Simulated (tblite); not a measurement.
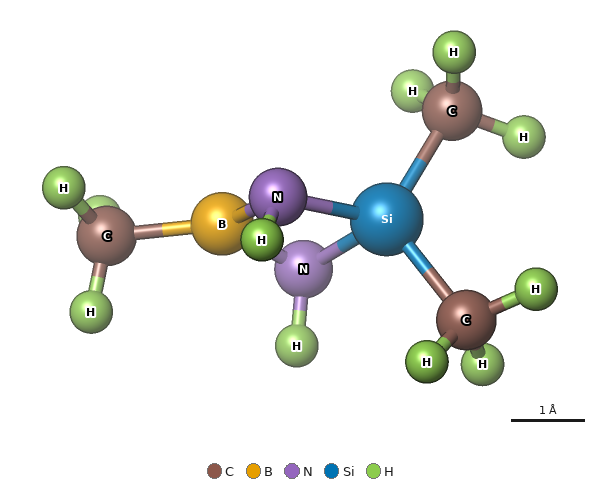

Fig. 1: The starting structure (ball-and-stick view, seen at an oblique angle). Bond lengths as drawn: B–C 1.63 Å, B–N 1.51 to 1.53 Å, C–H 1.08 to 1.12 Å, C–Si 1.87 to 1.88 Å, H–N 1.04 to 1.06 Å and N–Si 1.77 to 1.79 Å.

# Run report: C₃H₁₁BN₂Si, geometry relaxation

C₃H₁₁BN₂Si, SMILES CB1N[Si](C)(C)N1, computed with GFN2-xTB geometry optimisation, gas phase (tblite 0.8.0).

**Input file**
```
{"job": {"kind": "relax", "xc": "GFN2-xTB", "basis": "xTB"}, "charge": 0, "multiplicity": 1}
C      3.030342    -0.322612    -0.177448
B      1.420364    -0.229479     0.044740
N      0.569641     0.212484     1.208510
Si    -0.855843    -0.005963     0.187129
C     -1.879026     1.518170    -0.187119
C     -1.825346    -1.595191     0.415189
N      0.388611    -0.170830    -1.084881
H      3.538128    -0.488573     0.804153
H      3.153948    -1.156787    -0.884867
H      3.308219     0.629850    -0.611854
H      0.790975     1.165258     1.564439
H     -2.014429     1.504890    -1.285291
H     -1.333166     2.406875     0.140646
H     -2.882044     1.403330     0.264323
H     -1.259568    -2.366320    -0.139826
H     -2.769730    -1.454296    -0.133187
H     -1.947275    -1.820914     1.479811
H      0.551529     0.752117    -1.587605
```

The first line tells a small driver script what to run in tblite; the rest is the geometry in Å.

Hardware: 1 CPU thread, shared host.

Launch command:
```bash
OMP_NUM_THREADS=1 python <driver script> task.json out
```

**Log**
```
step      E/eV     max force
  0    -566.73002    2.073
  1    -566.99490    1.233
  2    -567.19605    1.064
  3    -567.27234    0.858
  4    -567.34866    0.803
  5    -567.41930    0.920
  6    -567.53789    1.174
  7    -567.65871    1.232
  8    -567.80158    1.181
  9    -567.93685    0.942
 10    -568.04941    1.472
 11    -568.15413    0.828
 12    -568.17788    1.924
 13    -568.25727    0.562
 14    -568.28538    0.340
 15    -568.32470    0.377
 16    -568.34244    0.291
 17    -568.35342    0.223
 18    -568.36123    0.225
 19    -568.36833    0.355
 20    -568.37338    0.160
 21    -568.37743    0.137
 22    -568.38103    0.110
 23    -568.38397    0.121
 24    -568.38774    0.145
 25    -568.39068    0.115
 26    -568.39281    0.106
 27    -568.39431    0.093
 28    -568.39569    0.106
 29    -568.39738    0.098
 30    -568.39936    0.128
 31    -568.40110    0.108
 32    -568.40231    0.072
 33    -568.40316    0.071
 34    -568.40385    0.071
 35    -568.40447    0.071
 36    -568.40509    0.064
 37    -568.40583    0.083
 38    -568.40671    0.091
 39    -568.40772    0.097
 40    -568.40882    0.078
 41    -568.40996    0.094
 42    -568.41102    0.088
 43    -568.41191    0.064
 44    -568.41270    0.078
 45    -568.41363    0.105
 46    -568.41491    0.143
 47    -568.41641    0.139
 48    -568.41772    0.090
 49    -568.41866    0.065
 50    -568.41942    0.073
 51    -568.42014    0.088
 52    -568.42074    0.070
 53    -568.42119    0.066
 54    -568.42166    0.061
 55    -568.42242    0.085
 56    -568.42364    0.120
 57    -568.42510    0.120
 58    -568.42620    0.082
 59    -568.42690    0.100
 60    -568.42752    0.114
 61    -568.42823    0.105
 62    -568.42898    0.077
 63    -568.42983    0.064
 64    -568.43100    0.098
 65    -568.43213    0.126
 66    -568.43372    0.112
 67    -568.43493    0.065
 68    -568.43567    0.056
 69    -568.43624    0.074
 70    -568.43688    0.097
 71    -568.43783    0.092
 72    -568.43911    0.068
 73    -568.43947    0.042
 74    -568.43969    0.034
 75    -568.43986    0.029
 76    -568.44002    0.023
 77    -568.44018    0.027
 78    -568.44030    0.029
 79    -568.44038    0.023
 80    -568.44047    0.020
 81    -568.44058    0.024
 82    -568.44071    0.033
 83    -568.44087    0.035
 84    -568.44104    0.036
 85    -568.44123    0.034
 86    -568.44146    0.048
 87    -568.44174    0.051
 88    -568.44207    0.042
 89    -568.44234    0.044
 90    -568.44254    0.042
 91    -568.44268    0.029
 92    -568.44280    0.020
 93    -568.44289    0.020
 94    -568.44304    0.021
 95    -568.44317    0.029
 96    -568.44327    0.025
 97    -568.44334    0.017
 98    -568.44339    0.016
 99    -568.44344    0.014
100    -568.44347    0.016
101    -568.44350    0.013
102    -568.44354    0.016
103    -568.44359    0.017
104    -568.44366    0.021
105    -568.44375    0.024
106    -568.44383    0.024
107    -568.44390    0.020
108    -568.44395    0.023
109    -568.44401    0.031
110    -568.44408    0.032
111    -568.44416    0.027
112    -568.44425    0.021
113    -568.44438    0.031
114    -568.44454    0.034
115    -568.44472    0.025
116    -568.44486    0.022
117    -568.44495    0.022
118    -568.44499    0.031
119    -568.44506    0.018
120    -568.44511    0.015
121    -568.44520    0.013
122    -568.44526    0.018
123    -568.44532    0.018
124    -568.44537    0.015
125    -568.44543    0.011
126    -568.44545    0.011
127    -568.44547    0.010
128    -568.44549    0.010
129    -568.44550    0.011
130    -568.44552    0.009
131    -568.44554    0.010
132    -568.44556    0.010
133    -568.44558    0.009
134    -568.44559    0.006
```

**Trajectory as extended XYZ (Å, eV, eV/Å), 6 of the 28 frames kept, from step=0 to step=134**
```
18
Properties=species:S:1:pos:R:3:forces:R:3 step=0 energy=-566.73002
C     3.0303   -0.3226   -0.1774   -1.7010  -0.6020   1.0210
B     1.4204   -0.2295    0.0447   -0.3960   1.4280  -0.3230
N     0.5696    0.2125    1.2085    1.1410   0.6520  -0.1140
Si   -0.8558   -0.0060    0.1871    0.5670   0.2940  -0.3700
C    -1.8790    1.5182   -0.1871   -0.7040  -0.1960  -0.3320
C    -1.8253   -1.5952    0.4152    0.1900  -0.1020  -0.6340
N     0.3886   -0.1708   -1.0849    0.9960   1.0890   0.0210
H     3.5381   -0.4886    0.8042   -0.1570   0.0850  -1.1400
H     3.1539   -1.1568   -0.8849    0.5330   0.5460   0.4060
H     3.3082    0.6299   -0.6119    0.3890  -0.1980  -0.0620
H     0.7910    1.1653    1.5644   -0.2020  -1.5600   0.0920
H    -2.0144    1.5049   -1.2853   -0.0080   0.4380   0.6630
H    -1.3332    2.4069    0.1406   -0.6510  -0.0790  -0.2050
H    -2.8820    1.4033    0.2643    0.6810   0.5710  -0.1810
H    -1.2596   -2.3663   -0.1398   -0.4420   0.1250   0.7180
H    -2.7697   -1.4543   -0.1332    0.2230  -0.3110   0.6780
H    -1.9473   -1.8209    1.4798   -0.1940  -0.2180  -0.6680
H     0.5515    0.7521   -1.5876   -0.2640  -1.9620   0.4300
18
Properties=species:S:1:pos:R:3:forces:R:3 step=25 energy=-568.39068
C     3.0109   -0.2013   -0.1509    0.0060  -0.0170   0.0060
B     1.4642    0.0568   -0.0492    0.0090   0.0350  -0.0290
N     0.6006    0.2935    1.0751    0.0870  -0.0130  -0.0090
Si   -0.8245    0.1165    0.0780   -0.0170   0.0350  -0.1040
C    -1.9736    1.5982   -0.1881   -0.0110   0.0490   0.0020
C    -1.7696   -1.5001    0.3770   -0.0350  -0.0440   0.0060
N     0.4808    0.0071   -1.0876   -0.1070  -0.0290  -0.0310
H     3.4535   -0.4083    0.8191    0.0700   0.0390  -0.0150
H     3.1843   -1.0634   -0.7919    0.1000   0.0230   0.0100
H     3.5398    0.6409   -0.5953   -0.0290  -0.0480   0.0560
H     0.7786    0.3822    2.0574   -0.0140  -0.0160   0.0050
H    -2.2105    1.6889   -1.2431   -0.0230   0.0370   0.0050
H    -1.4983    2.5192    0.1276   -0.0130   0.0490  -0.0160
H    -2.9093    1.4973    0.3502    0.0200  -0.0280   0.0410
H    -1.2285   -2.3372   -0.0468    0.0080  -0.0630  -0.0040
H    -2.7550   -1.4728   -0.0714   -0.0510  -0.0010  -0.0490
H    -1.8983   -1.6946    1.4350   -0.0090   0.0120   0.0580
H     0.5401   -0.1407   -2.0783    0.0090  -0.0190   0.0680
18
Properties=species:S:1:pos:R:3:forces:R:3 step=55 energy=-568.42242
C     3.0506   -0.1303   -0.1415   -0.0240   0.0120  -0.0010
B     1.4824   -0.0038   -0.1066   -0.0290  -0.0460   0.0130
N     0.6109    0.2192    1.0062   -0.0630  -0.0050   0.0440
Si   -0.8171    0.0548    0.0019   -0.0160   0.0010   0.0840
C    -1.9207    1.5923   -0.1353   -0.0430   0.0260   0.0020
C    -1.8628   -1.4946    0.3462   -0.0220  -0.0180  -0.0030
N     0.4922   -0.1263   -1.1429    0.0720   0.0150  -0.0270
H     3.4580   -0.2605    0.8580    0.0300  -0.0150  -0.0320
H     3.3685   -0.9722   -0.7515    0.0230   0.0060   0.0060
H     3.5061    0.7613   -0.5645    0.0190   0.0220  -0.0280
H     0.7774    0.3419    1.9866    0.0090  -0.0030   0.0030
H    -2.3246    1.7044   -1.1354    0.0160  -0.0160  -0.0290
H    -1.3858    2.5025    0.1114    0.0360  -0.0090  -0.0240
H    -2.7624    1.5066    0.5434   -0.0200   0.0140   0.0280
H    -1.3375   -2.4058    0.0802    0.0140   0.0250   0.0090
H    -2.7943   -1.4691   -0.2100    0.0110  -0.0020  -0.0110
H    -2.1146   -1.5541    1.4007   -0.0070  -0.0010  -0.0200
H     0.5590   -0.2842   -2.1300   -0.0070  -0.0050  -0.0140
18
Properties=species:S:1:pos:R:3:forces:R:3 step=80 energy=-568.44047
C     3.0511   -0.0427   -0.1673    0.0100   0.0040  -0.0100
B     1.4796   -0.0576   -0.0624    0.0090   0.0030  -0.0130
N     0.6095    0.1095    1.0658    0.0030  -0.0120   0.0150
Si   -0.8202   -0.0043    0.0580    0.0010  -0.0030   0.0070
C    -1.8394    1.5886   -0.1073   -0.0070   0.0050  -0.0040
C    -1.9480   -1.5097    0.3115    0.0040  -0.0060   0.0050
N     0.4875   -0.2062   -1.0889   -0.0040   0.0060  -0.0090
H     3.5349   -0.1249    0.8025   -0.0100  -0.0050  -0.0120
H     3.4180   -0.8504   -0.7965   -0.0050  -0.0060   0.0160
H     3.3899    0.8861   -0.6234   -0.0030  -0.0030   0.0140
H     0.7851    0.2571    2.0417   -0.0140  -0.0030  -0.0120
H    -2.3687    1.6097   -1.0543   -0.0090   0.0040   0.0050
H    -1.2102    2.4703   -0.0569    0.0040   0.0000  -0.0070
H    -2.5797    1.6567    0.6830    0.0010   0.0100   0.0010
H    -1.3955   -2.4389    0.2263    0.0020  -0.0030   0.0070
H    -2.7425   -1.5206   -0.4282    0.0120  -0.0080   0.0110
H    -2.4137   -1.4861    1.2913   -0.0010   0.0040  -0.0060
H     0.5476   -0.3545   -2.0779    0.0080   0.0130  -0.0080
18
Properties=species:S:1:pos:R:3:forces:R:3 step=110 energy=-568.44408
C     3.0437   -0.0546   -0.1624   -0.0080   0.0010   0.0050
B     1.4714   -0.0523   -0.0718   -0.0020   0.0060  -0.0030
N     0.6004    0.0934    1.0584    0.0030  -0.0010  -0.0010
Si   -0.8280    0.0033    0.0477    0.0080   0.0110   0.0020
C    -1.8440    1.6001   -0.1103   -0.0020  -0.0090   0.0050
C    -1.9300   -1.5187    0.3164   -0.0020   0.0070  -0.0020
N     0.4806   -0.1671   -1.1047    0.0030  -0.0030   0.0060
H     3.5118   -0.1459    0.8139    0.0050  -0.0060  -0.0010
H     3.4080   -0.8670   -0.7867    0.0010   0.0060   0.0000
H     3.3991    0.8722   -0.6088    0.0070  -0.0060  -0.0060
H     0.7724    0.2023    2.0396    0.0000   0.0050  -0.0020
H    -2.4433    1.5832   -1.0150    0.0010   0.0150   0.0090
H    -1.2006    2.4733   -0.1489   -0.0210  -0.0240  -0.0060
H    -2.5224    1.7176    0.7286    0.0130  -0.0020  -0.0050
H    -1.3469   -2.4333    0.3153   -0.0040   0.0070  -0.0090
H    -2.6818   -1.5949   -0.4622    0.0050  -0.0110   0.0000
H    -2.4496   -1.4558    1.2671   -0.0030   0.0060  -0.0040
H     0.5445   -0.2738   -2.0993   -0.0010  -0.0020   0.0120
18
Properties=species:S:1:pos:R:3:forces:R:3 step=134 energy=-568.44559
C     3.0485   -0.0684   -0.1599    0.0040  -0.0020   0.0000
B     1.4763   -0.0436   -0.0710    0.0030   0.0030   0.0010
N     0.6044    0.1105    1.0576   -0.0020  -0.0020  -0.0020
Si   -0.8232    0.0142    0.0460   -0.0010   0.0010   0.0020
C    -1.8607    1.5975   -0.0927    0.0000   0.0030  -0.0010
C    -1.9223   -1.5126    0.2963   -0.0010  -0.0050   0.0000
N     0.4865   -0.1539   -1.1050    0.0040   0.0030   0.0030
H     3.5150   -0.1728    0.8159    0.0010   0.0010   0.0030
H     3.3999   -0.8841   -0.7872   -0.0020  -0.0040  -0.0030
H     3.4223    0.8525   -0.6033   -0.0040   0.0020   0.0010
H     0.7750    0.2228    2.0387    0.0000   0.0020  -0.0050
H    -2.5427    1.5387   -0.9347    0.0000   0.0040   0.0030
H    -1.2330    2.4713   -0.2293    0.0010   0.0000  -0.0010
H    -2.4573    1.7490    0.8009    0.0010   0.0000  -0.0020
H    -1.3297   -2.4173    0.3761    0.0020  -0.0040  -0.0010
H    -2.6107   -1.6337   -0.5335    0.0000  -0.0020  -0.0020
H    -2.5148   -1.4188    1.2005    0.0010   0.0010   0.0010
H     0.5519   -0.2695   -2.0983   -0.0050  -0.0020   0.0030
```

**Key numbers**

| quantity | value |
| --- | --- |
| outcome | converged |
| total energy | −568.4456 eV |
| wall time | 3.2 s |
| peak memory | 0.18 GiB |

Hardware used: one thread of Intel Xeon Platinum 8488C. The machine was shared with other jobs.
